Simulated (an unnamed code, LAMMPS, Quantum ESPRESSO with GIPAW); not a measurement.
# Reading the 29Si spectrum of a model phosphosilicate glass

The model is a phosphosilicate glass of 33 atoms, P4Si3Ca2Na4O20, relaxed by DFT. Its 29Si parameters were calculated by GIPAW (PBE, shifts against TMS).

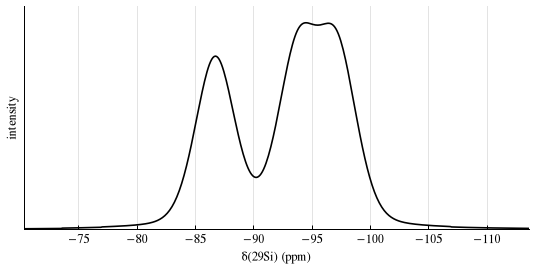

Simulated spectrum: 29Si MAS at 30 kHz, 7.05 T (59.7 MHz), lines broadened by 4 ppm; rigid lattice, with dipolar and J couplings left out. Well-separated maxima, weaker and overlapping ones left out (ppm: height): -86.7: 0.84, -94.5: 1.00.

```csv
line,δ_iso (ppm),span on the shift scale (ppm)
1,-86.7,150.6
2,-93.8,143.1
3,-97.2,95.9
```

Q: Sort the Si atoms by their surroundings.

In the model: Q2: line 1; Q3: lines 2, 3. The classes stand apart in shift.

```csv
atom,surroundings,further,mean bond (Å),bridge angle (°),δ_iso (ppm)
Si7,Q2,"next 1 P, 1 Si",1.663,128,-86.7
Si5,Q3,"next 2 P, 1 Si",1.655,133,-93.8
Si6,Q3,"next 1 P, 2 Si",1.650,142,-97.2
```

The mean 29Si shift falls with the number of bridging anions, by 9 ppm per bridge from Q2 to Q3, the order on which Qn assignments rest, though with so few atoms angles weigh in as well. The shares of structural units belong to this one small cell, cooled at 20 K/ps, and are not those of a real glass. The k mesh (2×2×2, shifted) is coarse and was not converged for this cell. The reference line of 29Si has a scatter of 1.4 ppm.

Wall times in the study that this comes from, which may hold more runs than are used here (PBE, Na4Ca2Si3P4O20, 33 atoms, k-mesh 2×2×2, cutoff 70 Ry), all on 4 MPI ranks of Intel Xeon 6975P-C (Granite Rapids), shared host:

| program | run | wall time |
| --- | --- | --- |
| Quantum ESPRESSO's pw.x | SCF | 6.5 min |
| Quantum ESPRESSO's gipaw.x | NMR shieldings | 58 min |

Each time is that of one step. Some steps read the files of earlier runs, which need not all be listed here.

[Logs are printed without paths, hosts, clocks, repeated set-up lines and the standing remarks that a program may print on its own settings, such as how far it seeks lower states.]

[Hosts, paths, dates, database ids (printed as entryN), source tags and the programs' standing remarks are cut or masked in the printed files.]

[Where a shifted k mesh is named, it is that of the shielding runs; field gradients and relaxations by the unnamed code can have run on the unshifted mesh.]

[This study's Quantum ESPRESSO runs used a patched development version (8.0dev).]
